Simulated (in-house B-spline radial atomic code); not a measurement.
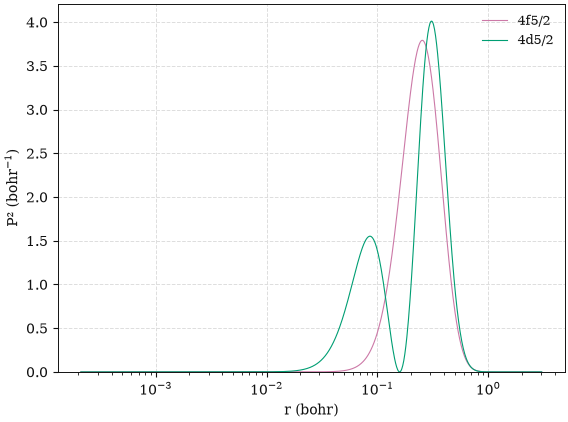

Am⁴⁰⁺ (Z = 95, 55 electrons); electrons: [Kr] 4d9 4f9 6s1 (open shells shared over both j by 2j + 1). Theory: Dirac-Hartree-Fock, average of configuration, Fermi nucleus, basis-set limit (computed with an in-house B-spline radial code).

```
Z = 95
electrons = 55.0
configuration = [Kr] 4d9 4f9 6s1
hamiltonian = dirac
method = hf
spin_polarised = False
nucleus = fermi
rms_radius = 5.9048
mass_number = 243
atomic_mass = 243.061379889
speed_of_light = 137.035999084
```

The plot shows the radial probability densities P² (large components) of 4d5/2 and 4f5/2.

### Read the plot.

4f5/2: outer maximum at 0.253 bohr, ⟨r⟩ = 0.299 bohr, 0 nodes, eigenvalue −1913 eV; 4d5/2: outer maximum at 0.307 bohr, ⟨r⟩ = 0.323 bohr, 1 node, eigenvalue −2261 eV.

Run time: the run behind this took 0.81 s of wall time on one thread (processor not recorded).
